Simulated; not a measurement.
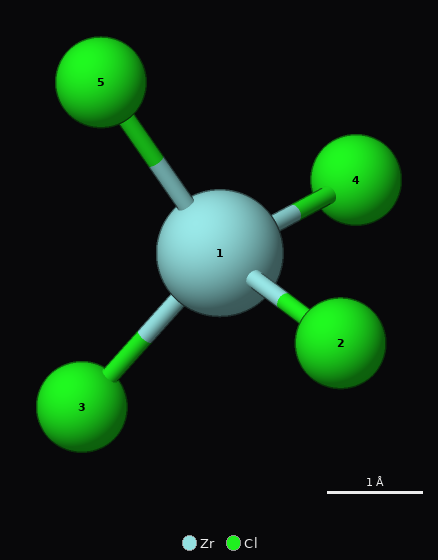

Figure 1. The structure as given in the input (ball-and-stick view, seen at a tilt; atoms are numbered from 1 in the order of the input). Sticks mark near contacts. Bond lengths as drawn: Cl–Zr 2.35 Å.

## Molecular dynamics, with input and output: ZrCl4 (part 1 of 4)

ZrCl4, computed with RHF/def2-SVP.

It belongs to a series of runs on one base structure; here: dynamics from the start. Figures and captions count atoms from 1; the log counts them from 0 in places.

## Input
```yaml
crystal:
  periodic: [false, false, false]
  atoms:
    - { symbol: Zr, position_ang: [0.000533, 0.0, 0.000486] }
    - { symbol: Cl, position_ang: [0.000189, 0.0, 2.347965] }
    - { symbol: Cl, position_ang: [2.213857, 0.0, -0.781755] }
    - { symbol: Cl, position_ang: [-1.10599, 1.916658, -0.782148] }
    - { symbol: Cl, position_ang: [-1.10599, -1.916658, -0.782148] }
basis:
  gaussian: { orbitals: def2-SVP }
hamiltonian:
  xc: hf
md:
  timestep: 2.0
  n_steps: 150
  ensemble: nvt_nose_hoover
  temperature: 1500.0
  initial_velocities: maxwell_boltzmann
  seed: 668193
  nose_hoover: { tau: 300.0, chain_length: 1 }
```

Machine: 1 thread of AMD EPYC (Zen 5), 32 GiB of memory available, shared host.

Launch command:
```bash
dft run input.yaml --threads 1 --pin off --max-ram 2048MiB --backend cpu --events-out ev --progress --plain --runs-dir out
```

## What the program printed
```
Engine: dft, x86_64-unknown-linux-gnu
Functional definition: HF
  exchange = exact_x
  correlation = 0
1031 factors; integrals over basis functions are off by at most 1.4e-4 eV
mean field evaluation 1: about -51270.8722 eV, gradient 3.1e1 eV
mean field evaluation 2: about -51270.8760 eV, gradient 3.1e1 eV
mean field evaluation 4: about -51274.0758 eV, gradient 1.5e0 eV
mean field evaluation 8: about -51274.0896 eV, gradient 2.4e-4 eV
mean field -51274.08959614 eV, -1884.2880378318 hartree, gradient 8.6e-6 eV, S^2 0.000000; 0 other end points of the search recorded, 0 dependent functions left out
the calculation of the forces begins
reference -51274.08959614 eV, -1884.2880378318 hartree; 40, 40 occupied and 63, 63 virtual orbitals, 1031 factors
md step     0: t =     0.00 fs  T =  1500.0 K  F+E_penalty+E_count = -51274.08959614 eV  E_kin = 0.581670 eV  conserved = -51273.50792614 eV  (28 SCF iters)
these checks for a lower state are left out or cut short: starts, cluster_reference, orbital_swaps, neighbouring_geometries, increment
1031 factors; integrals over basis functions are off by at most 1.4e-4 eV
mean field evaluation 16: about -51274.0879 eV, gradient 1.1e-5 eV
mean field -51274.08790590 eV, -1884.2879757166 hartree, gradient 1.5e-5 eV, S^2 0.000000; 0 other end points of the search recorded, 0 dependent functions left out
the calculation of the forces begins
reference -51274.08790590 eV, -1884.2879757166 hartree; 40, 40 occupied and 63, 63 virtual orbitals, 1031 factors
md step     1: t =     2.00 fs  T =  1495.7 K  F+E_penalty+E_count = -51274.08790590 eV  E_kin = 0.579990 eV  conserved = -51273.50791628 eV  (28 SCF iters)
[... from here on the SCF iterations and repeated set-up lines of each step are left out, up to the last step ...]
md step     2: t =     4.00 fs  T =  1483.0 K  F+E_penalty+E_count = -51274.08296456 eV  E_kin = 0.575070 eV  conserved = -51273.50789453 eV  (28 SCF iters)
md step     3: t =     6.00 fs  T =  1462.8 K  F+E_penalty+E_count = -51274.07509938 eV  E_kin = 0.567237 eV  conserved = -51273.50786303 eV  (28 SCF iters)
md step     4: t =     8.00 fs  T =  1436.3 K  F+E_penalty+E_count = -51274.06479377 eV  E_kin = 0.556973 eV  conserved = -51273.50782434 eV  (28 SCF iters)
md step     5: t =    10.00 fs  T =  1405.1 K  F+E_penalty+E_count = -51274.05264606 eV  E_kin = 0.544871 eV  conserved = -51273.50778252 eV  (28 SCF iters)
md step     6: t =    12.00 fs  T =  1370.8 K  F+E_penalty+E_count = -51274.03930726 eV  E_kin = 0.531580 eV  conserved = -51273.50774177 eV  (28 SCF iters)
md step     7: t =    14.00 fs  T =  1335.1 K  F+E_penalty+E_count = -51274.02540959 eV  E_kin = 0.517728 eV  conserved = -51273.50770716 eV  (28 SCF iters)
md step     8: t =    16.00 fs  T =  1299.3 K  F+E_penalty+E_count = -51274.01149104 eV  E_kin = 0.503849 eV  conserved = -51273.50768277 eV  (28 SCF iters)
md step     9: t =    18.00 fs  T =  1264.4 K  F+E_penalty+E_count = -51273.99793239 eV  E_kin = 0.490323 eV  conserved = -51273.50767125 eV  (28 SCF iters)
md step    10: t =    20.00 fs  T =  1230.9 K  F+E_penalty+E_count = -51273.98491604 eV  E_kin = 0.477332 eV  conserved = -51273.50767328 eV  (28 SCF iters)
md step    11: t =    22.00 fs  T =  1198.7 K  F+E_penalty+E_count = -51273.97241459 eV  E_kin = 0.464850 eV  conserved = -51273.50768736 eV  (28 SCF iters)
md step    12: t =    24.00 fs  T =  1167.3 K  F+E_penalty+E_count = -51273.96021113 eV  E_kin = 0.452665 eV  conserved = -51273.50771043 eV  (28 SCF iters)
md step    13: t =    26.00 fs  T =  1135.8 K  F+E_penalty+E_count = -51273.94794631 eV  E_kin = 0.440421 eV  conserved = -51273.50773848 eV  (28 SCF iters)
md step    14: t =    28.00 fs  T =  1102.9 K  F+E_penalty+E_count = -51273.93518250 eV  E_kin = 0.427686 eV  conserved = -51273.50776686 eV  (28 SCF iters)
md step    15: t =    30.00 fs  T =  1067.7 K  F+E_penalty+E_count = -51273.92147475 eV  E_kin = 0.414019 eV  conserved = -51273.50779148 eV  (28 SCF iters)
md step    16: t =    32.00 fs  T =  1029.0 K  F+E_penalty+E_count = -51273.90643547 eV  E_kin = 0.399036 eV  conserved = -51273.50780873 eV  (28 SCF iters)
md step    17: t =    34.00 fs  T =   986.3 K  F+E_penalty+E_count = -51273.88978656 eV  E_kin = 0.382460 eV  conserved = -51273.50781692 eV  (28 SCF iters)
md step    18: t =    36.00 fs  T =   939.1 K  F+E_penalty+E_count = -51273.87139070 eV  E_kin = 0.364155 eV  conserved = -51273.50781534 eV  (28 SCF iters)
md step    19: t =    38.00 fs  T =   887.5 K  F+E_penalty+E_count = -51273.85126420 eV  E_kin = 0.344136 eV  conserved = -51273.50780436 eV  (29 SCF iters)
md step    20: t =    40.00 fs  T =   831.8 K  F+E_penalty+E_count = -51273.82957157 eV  E_kin = 0.322565 eV  conserved = -51273.50778512 eV  (28 SCF iters)
md step    21: t =    42.00 fs  T =   772.9 K  F+E_penalty+E_count = -51273.80660681 eV  E_kin = 0.299735 eV  conserved = -51273.50775949 eV  (28 SCF iters)
md step    22: t =    44.00 fs  T =   711.8 K  F+E_penalty+E_count = -51273.78276523 eV  E_kin = 0.276035 eV  conserved = -51273.50772980 eV  (28 SCF iters)
md step    23: t =    46.00 fs  T =   649.7 K  F+E_penalty+E_count = -51273.75850996 eV  E_kin = 0.251927 eV  conserved = -51273.50769814 eV  (28 SCF iters)
md step    24: t =    48.00 fs  T =   587.7 K  F+E_penalty+E_count = -51273.73433812 eV  E_kin = 0.227904 eV  conserved = -51273.50766652 eV  (29 SCF iters)
md step    25: t =    50.00 fs  T =   527.3 K  F+E_penalty+E_count = -51273.71074853 eV  E_kin = 0.204461 eV  conserved = -51273.50763683 eV  (29 SCF iters)
md step    26: t =    52.00 fs  T =   469.5 K  F+E_penalty+E_count = -51273.68821229 eV  E_kin = 0.182067 eV  conserved = -51273.50761045 eV  (29 SCF iters)
md step    27: t =    54.00 fs  T =   415.5 K  F+E_penalty+E_count = -51273.66714884 eV  E_kin = 0.161139 eV  conserved = -51273.50758858 eV  (29 SCF iters)
md step    28: t =    56.00 fs  T =   366.2 K  F+E_penalty+E_count = -51273.64790651 eV  E_kin = 0.142023 eV  conserved = -51273.50757194 eV  (28 SCF iters)
md step    29: t =    58.00 fs  T =   322.3 K  F+E_penalty+E_count = -51273.63074913 eV  E_kin = 0.124982 eV  conserved = -51273.50756127 eV  (28 SCF iters)
md step    30: t =    60.00 fs  T =   284.1 K  F+E_penalty+E_count = -51273.61584689 eV  E_kin = 0.110186 eV  conserved = -51273.50755665 eV  (28 SCF iters)
md step    31: t =    62.00 fs  T =   252.0 K  F+E_penalty+E_count = -51273.60327319 eV  E_kin = 0.097708 eV  conserved = -51273.50755801 eV  (29 SCF iters)
md step    32: t =    64.00 fs  T =   225.7 K  F+E_penalty+E_count = -51273.59300561 eV  E_kin = 0.087526 eV  conserved = -51273.50756495 eV  (29 SCF iters)
md step    33: t =    66.00 fs  T =   205.1 K  F+E_penalty+E_count = -51273.58493152 eV  E_kin = 0.079531 eV  conserved = -51273.50757705 eV  (29 SCF iters)
md step    34: t =    68.00 fs  T =   189.6 K  F+E_penalty+E_count = -51273.57885695 eV  E_kin = 0.073528 eV  conserved = -51273.50759346 eV  (29 SCF iters)
md step    35: t =    70.00 fs  T =   178.6 K  F+E_penalty+E_count = -51273.57451992 eV  E_kin = 0.069260 eV  conserved = -51273.50761331 eV  (29 SCF iters)
md step    36: t =    72.00 fs  T =   171.3 K  F+E_penalty+E_count = -51273.57160636 eV  E_kin = 0.066414 eV  conserved = -51273.50763530 eV  (29 SCF iters)
md step    37: t =    74.00 fs  T =   166.7 K  F+E_penalty+E_count = -51273.56976997 eV  E_kin = 0.064646 eV  conserved = -51273.50765795 eV  (29 SCF iters)
md step    38: t =    76.00 fs  T =   164.0 K  F+E_penalty+E_count = -51273.56865510 eV  E_kin = 0.063604 eV  conserved = -51273.50767979 eV  (29 SCF iters)
md step    39: t =    78.00 fs  T =   162.3 K  F+E_penalty+E_count = -51273.56792164 eV  E_kin = 0.062949 eV  conserved = -51273.50769907 eV  (29 SCF iters)
md step    40: t =    80.00 fs  T =   160.9 K  F+E_penalty+E_count = -51273.56727263 eV  E_kin = 0.062387 eV  conserved = -51273.50771421 eV  (29 SCF iters)
md step    41: t =    82.00 fs  T =   159.1 K  F+E_penalty+E_count = -51273.56648106 eV  E_kin = 0.061693 eV  conserved = -51273.50772321 eV  (29 SCF iters)
md step    42: t =    84.00 fs  T =   156.6 K  F+E_penalty+E_count = -51273.56541711 eV  E_kin = 0.060737 eV  conserved = -51273.50772511 eV  (29 SCF iters)
md step    43: t =    86.00 fs  T =   153.5 K  F+E_penalty+E_count = -51273.56406788 eV  E_kin = 0.059506 eV  conserved = -51273.50771872 eV  (29 SCF iters)
md step    44: t =    88.00 fs  T =   149.9 K  F+E_penalty+E_count = -51273.56255178 eV  E_kin = 0.058120 eV  conserved = -51273.50770405 eV  (28 SCF iters)
md step    45: t =    90.00 fs  T =   146.5 K  F+E_penalty+E_count = -51273.56111890 eV  E_kin = 0.056826 eV  conserved = -51273.50768177 eV  (28 SCF iters)
md step    46: t =    92.00 fs  T =   144.4 K  F+E_penalty+E_count = -51273.56013799 eV  E_kin = 0.055992 eV  conserved = -51273.50765411 eV  (29 SCF iters)
md step    47: t =    94.00 fs  T =   144.6 K  F+E_penalty+E_count = -51273.56006420 eV  E_kin = 0.056072 eV  conserved = -51273.50762317 eV  (28 SCF iters)
md step    48: t =    96.00 fs  T =   148.4 K  F+E_penalty+E_count = -51273.56139532 eV  E_kin = 0.057562 eV  conserved = -51273.50759322 eV  (29 SCF iters)
md step    49: t =    98.00 fs  T =   157.2 K  F+E_penalty+E_count = -51273.56461174 eV  E_kin = 0.060943 eV  conserved = -51273.50756811 eV  (29 SCF iters)
md step    50: t =   100.00 fs  T =   171.8 K  F+E_penalty+E_count = -51273.57011472 eV  E_kin = 0.066617 eV  conserved = -51273.50755143 eV  (29 SCF iters)
md step    51: t =   102.00 fs  T =   193.0 K  F+E_penalty+E_count = -51273.57816905 eV  E_kin = 0.074855 eV  conserved = -51273.50754600 eV  (29 SCF iters)
md step    52: t =   104.00 fs  T =   221.1 K  F+E_penalty+E_count = -51273.58886043 eV  E_kin = 0.085747 eV  conserved = -51273.50755335 eV  (29 SCF iters)
md step    53: t =   106.00 fs  T =   255.8 K  F+E_penalty+E_count = -51273.60207428 eV  E_kin = 0.099188 eV  conserved = -51273.50757240 eV  (29 SCF iters)
md step    54: t =   108.00 fs  T =   296.3 K  F+E_penalty+E_count = -51273.61750507 eV  E_kin = 0.114882 eV  conserved = -51273.50760192 eV  (29 SCF iters)
md step    55: t =   110.00 fs  T =   341.4 K  F+E_penalty+E_count = -51273.63468551 eV  E_kin = 0.132374 eV  conserved = -51273.50763769 eV  (28 SCF iters)
md step    56: t =   112.00 fs  T =   389.7 K  F+E_penalty+E_count = -51273.65304203 eV  E_kin = 0.151100 eV  conserved = -51273.50767630 eV  (28 SCF iters)
md step    57: t =   114.00 fs  T =   439.6 K  F+E_penalty+E_count = -51273.67195550 eV  E_kin = 0.170449 eV  conserved = -51273.50771353 eV  (28 SCF iters)
md step    58: t =   116.00 fs  T =   489.5 K  F+E_penalty+E_count = -51273.69082525 eV  E_kin = 0.189828 eV  conserved = -51273.50774596 eV  (28 SCF iters)
md step    59: t =   118.00 fs  T =   538.2 K  F+E_penalty+E_count = -51273.70912251 eV  E_kin = 0.208711 eV  conserved = -51273.50777067 eV  (28 SCF iters)
md step    60: t =   120.00 fs  T =   584.6 K  F+E_penalty+E_count = -51273.72643115 eV  E_kin = 0.226683 eV  conserved = -51273.50778747 eV  (28 SCF iters)
md step    61: t =   122.00 fs  T =   627.8 K  F+E_penalty+E_count = -51273.74246545 eV  E_kin = 0.243456 eV  conserved = -51273.50779576 eV  (29 SCF iters)
md step    62: t =   124.00 fs  T =   667.6 K  F+E_penalty+E_count = -51273.75707576 eV  E_kin = 0.258876 eV  conserved = -51273.50779620 eV  (28 SCF iters)
md step    63: t =   126.00 fs  T =   703.8 K  F+E_penalty+E_count = -51273.77023824 eV  E_kin = 0.272916 eV  conserved = -51273.50779033 eV  (28 SCF iters)
md step    64: t =   128.00 fs  T =   736.6 K  F+E_penalty+E_count = -51273.78203472 eV  E_kin = 0.285652 eV  conserved = -51273.50777963 eV  (28 SCF iters)
md step    65: t =   130.00 fs  T =   766.5 K  F+E_penalty+E_count = -51273.79262868 eV  E_kin = 0.297242 eV  conserved = -51273.50776545 eV  (28 SCF iters)
md step    66: t =   132.00 fs  T =   794.0 K  F+E_penalty+E_count = -51273.80224099 eV  E_kin = 0.307903 eV  conserved = -51273.50774972 eV  (28 SCF iters)
md step    67: t =   134.00 fs  T =   819.8 K  F+E_penalty+E_count = -51273.81112526 eV  E_kin = 0.317885 eV  conserved = -51273.50773342 eV  (28 SCF iters)
md step    68: t =   136.00 fs  T =   844.4 K  F+E_penalty+E_count = -51273.81954861 eV  E_kin = 0.327452 eV  conserved = -51273.50771751 eV  (28 SCF iters)
md step    69: t =   138.00 fs  T =   868.7 K  F+E_penalty+E_count = -51273.82777502 eV  E_kin = 0.336867 eV  conserved = -51273.50770289 eV  (28 SCF iters)
md step    70: t =   140.00 fs  T =   893.2 K  F+E_penalty+E_count = -51273.83605127 eV  E_kin = 0.346377 eV  conserved = -51273.50768998 eV  (28 SCF iters)
md step    71: t =   142.00 fs  T =   918.6 K  F+E_penalty+E_count = -51273.84459640 eV  E_kin = 0.356200 eV  conserved = -51273.50767939 eV  (28 SCF iters)
md step    72: t =   144.00 fs  T =   945.2 K  F+E_penalty+E_count = -51273.85359136 eV  E_kin = 0.366519 eV  conserved = -51273.50767157 eV  (28 SCF iters)
md step    73: t =   146.00 fs  T =   973.4 K  F+E_penalty+E_count = -51273.86317021 eV  E_kin = 0.377469 eV  conserved = -51273.50766694 eV  (28 SCF iters)
md step    74: t =   148.00 fs  T =  1003.5 K  F+E_penalty+E_count = -51273.87341221 eV  E_kin = 0.389132 eV  conserved = -51273.50766634 eV  (28 SCF iters)
md step    75: t =   150.00 fs  T =  1035.4 K  F+E_penalty+E_count = -51273.88433319 eV  E_kin = 0.401527 eV  conserved = -51273.50766990 eV  (28 SCF iters)
md step    76: t =   152.00 fs  T =  1069.2 K  F+E_penalty+E_count = -51273.89588049 eV  E_kin = 0.414602 eV  conserved = -51273.50767790 eV  (28 SCF iters)
md step    77: t =   154.00 fs  T =  1104.3 K  F+E_penalty+E_count = -51273.90792904 eV  E_kin = 0.428234 eV  conserved = -51273.50769024 eV  (28 SCF iters)
md step    78: t =   156.00 fs  T =  1140.4 K  F+E_penalty+E_count = -51273.92028187 eV  E_kin = 0.442230 eV  conserved = -51273.50770666 eV  (28 SCF iters)
md step    79: t =   158.00 fs  T =  1176.8 K  F+E_penalty+E_count = -51273.93267522 eV  E_kin = 0.456326 eV  conserved = -51273.50772647 eV  (28 SCF iters)
md step    80: t =   160.00 fs  T =  1212.6 K  F+E_penalty+E_count = -51273.94479000 eV  E_kin = 0.470203 eV  conserved = -51273.50774857 eV  (28 SCF iters)
md step    81: t =   162.00 fs  T =  1246.9 K  F+E_penalty+E_count = -51273.95626971 eV  E_kin = 0.483505 eV  conserved = -51273.50777138 eV  (28 SCF iters)
md step    82: t =   164.00 fs  T =  1278.7 K  F+E_penalty+E_count = -51273.96674521 eV  E_kin = 0.495862 eV  conserved = -51273.50779303 eV  (29 SCF iters)
md step    83: t =   166.00 fs  T =  1307.2 K  F+E_penalty+E_count = -51273.97586443 eV  E_kin = 0.506917 eV  conserved = -51273.50781145 eV  (28 SCF iters)
md step    84: t =   168.00 fs  T =  1331.6 K  F+E_penalty+E_count = -51273.98332537 eV  E_kin = 0.516364 eV  conserved = -51273.50782499 eV  (28 SCF iters)
md step    85: t =   170.00 fs  T =  1351.2 K  F+E_penalty+E_count = -51273.98890577 eV  E_kin = 0.523977 eV  conserved = -51273.50783114 eV  (28 SCF iters)
md step    86: t =   172.00 fs  T =  1365.8 K  F+E_penalty+E_count = -51273.99249144 eV  E_kin = 0.529633 eV  conserved = -51273.50782989 eV  (28 SCF iters)
md step    87: t =   174.00 fs  T =  1375.3 K  F+E_penalty+E_count = -51273.99408715 eV  E_kin = 0.533330 eV  conserved = -51273.50782105 eV  (28 SCF iters)
md step    88: t =   176.00 fs  T =  1380.1 K  F+E_penalty+E_count = -51273.99381579 eV  E_kin = 0.535181 eV  conserved = -51273.50780567 eV  (28 SCF iters)
md step    89: t =   178.00 fs  T =  1380.7 K  F+E_penalty+E_count = -51273.99189848 eV  E_kin = 0.535397 eV  conserved = -51273.50778648 eV  (28 SCF iters)
md step    90: t =   180.00 fs  T =  1377.7 K  F+E_penalty+E_count = -51273.98861612 eV  E_kin = 0.534252 eV  conserved = -51273.50776678 eV  (28 SCF iters)
md step    91: t =   182.00 fs  T =  1372.0 K  F+E_penalty+E_count = -51273.98425954 eV  E_kin = 0.532026 eV  conserved = -51273.50775005 eV  (28 SCF iters)
md step    92: t =   184.00 fs  T =  1364.1 K  F+E_penalty+E_count = -51273.97907608 eV  E_kin = 0.528960 eV  conserved = -51273.50773938 eV  (28 SCF iters)
md step    93: t =   186.00 fs  T =  1354.4 K  F+E_penalty+E_count = -51273.97322289 eV  E_kin = 0.525208 eV  conserved = -51273.50773670 eV  (28 SCF iters)
md step    94: t =   188.00 fs  T =  1343.0 K  F+E_penalty+E_count = -51273.96673770 eV  E_kin = 0.520803 eV  conserved = -51273.50774257 eV  (28 SCF iters)
md step    95: t =   190.00 fs  T =  1329.8 K  F+E_penalty+E_count = -51273.95953208 eV  E_kin = 0.515657 eV  conserved = -51273.50775536 eV  (28 SCF iters)
md step    96: t =   192.00 fs  T =  1314.1 K  F+E_penalty+E_count = -51273.95141125 eV  E_kin = 0.509574 eV  conserved = -51273.50777240 eV  (28 SCF iters)
```

Time and hardware: the run behind this (5 atoms in its input) took 3 min of wall time on one thread of AMD EPYC 9R45 (Zen 5). The machine was shared with other jobs. The program was a development build.
